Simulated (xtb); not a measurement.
**CH5GeOS: geometry relaxation (part 1 of 2)**

- system: CH5GeOS, multiplicity 2
- method: GFN2-xTB (xtb 6.7.1)

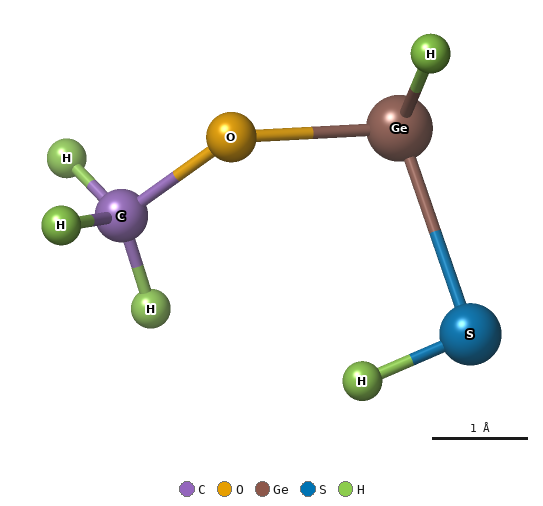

The structure as given in the input (ball-and-stick view, seen at a tilt). Sticks mark near contacts. Bond lengths as drawn: C–H 1.07 to 1.14 Å, C–O 1.53 Å, Ge–H 1.63 Å, Ge–O 1.87 Å, Ge–S 2.34 Å and H–S 1.25 Å.

## The input (coord)
```
$coord
      0.878647058906      1.890633193166     -1.782824317756  c
      1.414384415237     -0.673328315465     -0.580108125738  o
     -0.845198906500     -3.265522332398      0.229167087133  ge
     -3.234228467775     -1.339929205927      3.420820025320  s
      1.193569917575      1.770711173297     -3.775105879165  h
     -0.874414072387      2.715895489051     -1.136367907782  h
      2.538091157985      3.020065806071     -1.000326524071  h
      1.463933034225     -4.534511219607      1.829179299593  h
     -2.530362178135      0.862848948504      2.945894055679  h
$end
```

## File .CHRG
```
0
```

## File .UHF
```
1
```

Machine: 1 thread of Intel Xeon @ 2.50GHz (Skylake/Cascade Lake), 189 GiB of memory available, shared host.

Launched with:
```bash
xtb coord -o crude --gfn2 | tee xtb.out
```

## What the program printed
```
* xtb version 6.7.1
   ID    Z sym.   atoms
    1    6 c      1
    2    8 o      2
    3   32 ge     3
    4   16 s      4
    5    1 h      5-9

           -------------------------------------------------
          |                Calculation Setup                |
           -------------------------------------------------

          program call               : xtb coord -o crude --gfn2
          coordinate file            : coord
          omp threads                :                     1

           -------------------------------------------------
          |                 G F N 2 - x T B                 |
           -------------------------------------------------

      * Hamiltonian:
        H0-scaling (s, p, d)           1.850000    2.230000    2.230000
        zeta-weighting                 0.500000
      * Dispersion:
        s8                             2.700000
        a1                             0.520000
        a2                             5.000000
        s9                             5.000000
      * Repulsion:
        kExp                           1.500000    1.000000
        rExp                           1.000000
      * Coulomb:
        alpha                          2.000000
        third order                    shell-resolved
        anisotropic                    true
        a3                             3.000000
        a5                             4.000000
        cn-shift                       1.200000
        cn-exp                         4.000000
        max-rad                        5.000000

          ...................................................
          :                      SETUP                      :
          :.................................................:
          :  # basis functions                  33          :
          :  # atomic orbitals                  31          :
          :  # shells                           15          :
          :  # electrons                        25          :
          :  max. iterations                   250          :
          :  Hamiltonian                  GFN2-xTB          :
          :  restarted?                      false          :
          :  GBSA solvation                  false          :
          :  PC potential                    false          :
          :  electronic temp.          300.0000000     K    :
          :  accuracy                    1.0000000          :
          :  -> integral cutoff          0.2500000E+02      :
          :  -> integral neglect         0.1000000E-07      :
          :  -> SCF convergence          0.1000000E-05 Eh   :
          :  -> wf. convergence          0.1000000E-03 e    :
          :  Broyden damping             0.4000000          :
          :  net charge                          0          :
          :  unpaired electrons                  1          :
          ...................................................

 iter      E             dE          RMSdq      gap      omega  full diag
   1    -13.6591385 -0.136591E+02  0.661E+00    3.99       0.0  T
   2    -13.6336702  0.254683E-01  0.105E+01    3.88       1.0  T
   3    -13.9087102 -0.275040E+00  0.675E+00    4.75       1.0  T
   4    -13.9874554 -0.787451E-01  0.330E+00    5.07       1.0  T
   5    -13.9881566 -0.701198E-03  0.209E+00    4.78       1.0  T
   6    -14.0044149 -0.162583E-01  0.563E-01    4.90       1.0  T
   7    -14.0045584 -0.143581E-03  0.455E-01    4.91       1.0  T
   8    -14.0046580 -0.995834E-04  0.295E-01    4.91       1.0  T
   9    -14.0047449 -0.868534E-04  0.549E-02    4.91       1.0  T
  10    -14.0047480 -0.311972E-05  0.338E-02    4.91       1.0  T
  11    -14.0047502 -0.218964E-05  0.842E-03    4.91       4.0  T
  12    -14.0047504 -0.159473E-06  0.173E-03    4.91      19.2  T
  13    -14.0047504 -0.281686E-08  0.672E-04    4.91      49.6  T
  14    -14.0047504 -0.369855E-09  0.474E-04    4.91      70.3  T

   *** convergence criteria satisfied after 14 iterations ***

         #    Occupation            Energy/Eh            Energy/eV
      -------------------------------------------------------------
         1        2.0000           -0.7133143             -19.4103
       ...           ...                  ...                  ...
         7        2.0000           -0.5189681             -14.1218
         8        2.0000           -0.4932162             -13.4211
         9        2.0000           -0.4437482             -12.0750
        10        2.0000           -0.4398430             -11.9687
        11        2.0000           -0.4240859             -11.5400
        12        2.0000           -0.3917486             -10.6600
        13        1.0000           -0.3680448             -10.0150 (HOMO)
        14                         -0.1876091              -5.1051 (LUMO)
        15                         -0.1743341              -4.7439
        16                         -0.1319885              -3.5916
        17                         -0.0930216              -2.5312
        18                         -0.0408615              -1.1119
       ...                                ...                  ...
        31                          0.8523882              23.1947
      -------------------------------------------------------------
                  HL-Gap            0.1804357 Eh            4.9099 eV
             Fermi-level           -0.3288618 Eh           -8.9488 eV

 SCC (total)                   0 d,  0 h,  0 min,  0.015 sec
 SCC setup                      ...        0 min,  0.000 sec (  0.979%)
 Dispersion                     ...        0 min,  0.000 sec (  0.433%)
 classical contributions        ...        0 min,  0.000 sec (  0.206%)
 integral evaluation            ...        0 min,  0.002 sec ( 14.841%)
 iterations                     ...        0 min,  0.008 sec ( 54.537%)
 molecular gradient             ...        0 min,  0.004 sec ( 27.065%)
 printout                       ...        0 min,  0.000 sec (  1.779%)

         :::::::::::::::::::::::::::::::::::::::::::::::::::::
         ::                     SUMMARY                     ::
         :::::::::::::::::::::::::::::::::::::::::::::::::::::
         :: total energy             -13.929181671028 Eh    ::
         :: gradient norm              0.112564903787 Eh/a0 ::
         :: HOMO-LUMO gap              4.909904183384 eV    ::
         ::.................................................::
         :: SCC energy               -14.004745452170 Eh    ::
         :: -> isotropic ES            0.016402684964 Eh    ::
         :: -> anisotropic ES          0.001744397878 Eh    ::
         :: -> anisotropic XC          0.004398466672 Eh    ::
         :: -> dispersion             -0.005244871869 Eh    ::
         :: repulsion energy           0.075563781142 Eh    ::
         :: add. restraining           0.000000000000 Eh    ::
         :: total charge              -0.000000000000 e     ::
         :::::::::::::::::::::::::::::::::::::::::::::::::::::

      -----------------------------------------------------------
     |                   =====================                   |
     |                        A N C O P T                        |
     |                   =====================                   |
     |               Approximate Normal Coordinate               |
     |                Rational Function Optimizer                |
      -----------------------------------------------------------
      -----------------------------------------------------------
     |                   =====================                   |
     |                        A N C O P T                        |
     |                   =====================                   |
     |               Approximate Normal Coordinate               |
     |                Rational Function Optimizer                |
      -----------------------------------------------------------

          ...................................................
          :                      SETUP                      :
          :.................................................:
          :   optimization level             crude          :
          :   max. optcycles                   200          :
          :   ANC micro-cycles                  20          :
          :   degrees of freedom                21          :
          :.................................................:
          :   RF solver                   davidson          :
          :   write xtbopt.log                true          :
          :   linear?                        false          :
          :   energy convergence         0.5000000E-03 Eh   :
          :   grad. convergence          0.1000000E-01 Eh/α :
          :   maxmium RF displ.          1.0000000          :
          :   Hlow (freq-cutoff)         0.1000000E-01      :
          :   Hmax (freq-cutoff)         5.0000000          :
          :   S6 in model hess.         20.0000000          :
          ...................................................

generating ANC from exact Hessian ...
Using Lindh-Hessian (1995)
 Shifting diagonal of input Hessian by    9.7403310494891295E-003
 Lowest  eigenvalues of input Hessian
    0.000000    0.000000    0.000000    0.000000    0.000000    0.000000
    0.010000    0.010937    0.011016    0.011528    0.014433    0.014612
    0.020101    0.025777    0.069801    0.090839    0.097376    0.117584
 Highest eigenvalues
    0.377745    0.620217    0.946402    1.120109    1.144403    1.218814

........................................................................
.............................. CYCLE    1 ..............................
........................................................................

 iter      E             dE          RMSdq      gap      omega  full diag
   1    -14.0047504 -0.140048E+02  0.145E-04    4.91       0.0  T
   2    -14.0047504  0.821565E-11  0.130E-04    4.91     255.5  T
   3    -14.0047504 -0.481268E-10  0.402E-05    4.91     828.3  T
     SCC iter.                  ...        0 min,  0.003 sec
     gradient                   ...        0 min,  0.004 sec
 * total energy  :   -13.9291817 Eh     change       -0.3109903E-09 Eh
   gradient norm :     0.1125639 Eh/α   predicted     0.0000000E+00 (-100.00%)
   displ. norm   :     0.2621160 α      lambda       -0.1760893E-01
   maximum displ.:     0.1176149 α      in ANC's #8, #16, #5, ...

........................................................................
.............................. CYCLE    2 ..............................
........................................................................

 iter      E             dE          RMSdq      gap      omega  full diag
   1    -14.0160307 -0.140160E+02  0.101E+00    4.74       0.0  T
   2    -14.0162473 -0.216607E-03  0.704E-01    4.74       1.0  T
   3    -14.0162089  0.383321E-04  0.188E-01    4.73       1.0  T
   4    -14.0162066  0.231875E-05  0.107E-01    4.74       1.0  T
   5    -14.0162725 -0.658609E-04  0.627E-02    4.74       1.0  T
   6    -14.0162772 -0.474915E-05  0.207E-02    4.74       1.6  T
   7    -14.0162774 -0.144692E-06  0.769E-03    4.74       4.3  T
   8    -14.0162774 -0.405946E-07  0.164E-03    4.74      20.3  T
   9    -14.0162774 -0.160517E-08  0.837E-04    4.74      39.8  T
  10    -14.0162774 -0.106393E-09  0.235E-04    4.74     141.9  T
     SCC iter.                  ...        0 min,  0.006 sec
     gradient                   ...        0 min,  0.004 sec
 * total energy  :   -13.9410832 Eh     change       -0.1190149E-01 Eh
   gradient norm :     0.0520292 Eh/α   predicted    -0.9409375E-02 ( -20.94%)
   displ. norm   :     0.2317360 α      lambda       -0.7031946E-02
   maximum displ.:     0.1337245 α      in ANC's #7, #16, #5, ...

........................................................................
.............................. CYCLE    3 ..............................
........................................................................

 iter      E             dE          RMSdq      gap      omega  full diag
   1    -14.0202817 -0.140203E+02  0.747E-01    4.73       0.0  T
   2    -14.0206164 -0.334648E-03  0.712E-01    4.75       1.0  T
   3    -14.0207034 -0.870609E-04  0.452E-01    4.75       1.0  T
   4    -14.0205307  0.172776E-03  0.180E-01    4.75       1.0  T
   5    -14.0207066 -0.175940E-03  0.571E-02    4.76       1.0  T
   6    -14.0207148 -0.820166E-05  0.154E-02    4.76       2.2  T
   7    -14.0207148 -0.637232E-08  0.742E-03    4.76       4.5  T
   8    -14.0207149 -0.431394E-07  0.215E-03    4.76      15.5  T
   9    -14.0207149 -0.153744E-08  0.795E-04    4.76      41.9  T
  10    -14.0207149 -0.730962E-09  0.180E-04    4.76     184.8  T
     SCC iter.                  ...        0 min,  0.005 sec
     gradient                   ...        0 min,  0.004 sec
 * total energy  :   -13.9441610 Eh     change       -0.3077877E-02 Eh
   gradient norm :     0.0157680 Eh/α   predicted    -0.3704783E-02 (  20.37%)
   displ. norm   :     0.1012829 α      lambda       -0.7506290E-03
   maximum displ.:     0.0634545 α      in ANC's #4, #6, #11, ...

........................................................................
.............................. CYCLE    4 ..............................
........................................................................

 iter      E             dE          RMSdq      gap      omega  full diag
   1    -14.0194244 -0.140194E+02  0.530E-01    4.71       0.0  T
   2    -14.0194397 -0.152556E-04  0.298E-01    4.70       1.0  T
   3    -14.0194341  0.558489E-05  0.757E-02    4.70       1.0  T
   4    -14.0194355 -0.140039E-05  0.423E-02    4.69       1.0  T
   5    -14.0194416 -0.604605E-05  0.141E-02    4.69       2.4  T
   6    -14.0194427 -0.113709E-05  0.334E-03    4.69      10.0  T
   7    -14.0194427 -0.170025E-08  0.163E-03    4.69      20.4  T
   8    -14.0194427  0.117010E-09  0.112E-03    4.69      29.6  T
   9    -14.0194427 -0.105587E-08  0.299E-04    4.69     111.4  T
  10    -14.0194427 -0.914362E-10  0.876E-05    4.69     380.4  T
     SCC iter.                  ...        0 min,  0.005 sec
     gradient                   ...        0 min,  0.004 sec
 * total energy  :   -13.9444946 Eh     change       -0.3335620E-03 Eh
   gradient norm :     0.0045976 Eh/α   predicted    -0.3791632E-03 (  13.67%)
   displ. norm   :     0.0395678 α      lambda       -0.9085428E-04
   maximum displ.:     0.0182531 α      in ANC's #6, #8, #4, ...

   *** GEOMETRY OPTIMIZATION CONVERGED AFTER 4 ITERATIONS ***
```

Cost: the xtb run behind this (9 atoms in its input) took 0.15 s of wall time on one thread of Intel Xeon at 2.5 GHz (Skylake/Cascade Lake). The machine was shared, so the time is rough.
